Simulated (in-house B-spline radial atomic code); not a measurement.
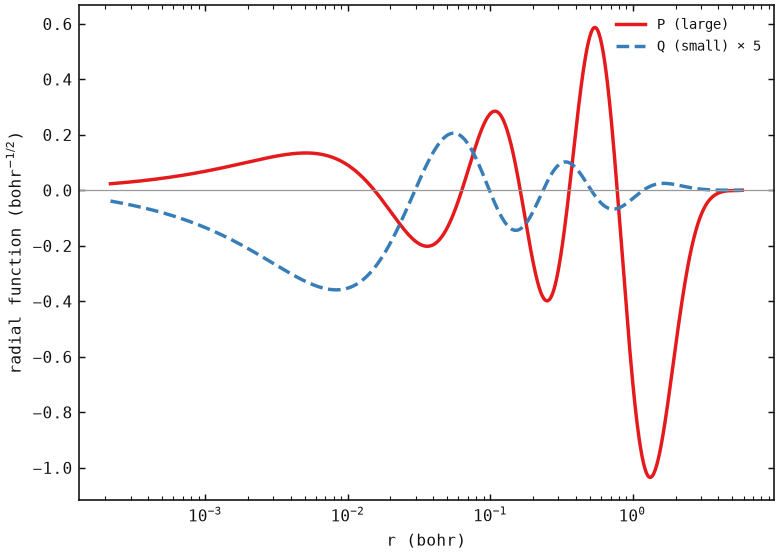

The U⁶⁺ ion in the configuration [Rn]. Method: Dirac-Hartree-Fock, average of configuration, Fermi nucleus, basis-set limit; computed with an in-house B-spline radial code.

The plot shows the large and small radial components of one occupied spinor.

Which spinor (n, l, j) is it?

It is 6s1/2. The spinor has κ = −1: the large component has l = 0 and 5 radial nodes (r = 0.0154, 0.0634, 0.163, 0.359 and 0.780 bohr), the small one has l = 1. The small component carries 0.032 % of the norm; ⟨r⟩ = 1.41 bohr and the eigenvalue is −125.2 eV. The nodes of P give n − l − 1 and its extent picks the shell; Q has as many nodes as P for κ < 0 and one more for κ > 0.

Run time: a run of the calculation behind this took 1.3 s (wall time) on one thread (processor not recorded).
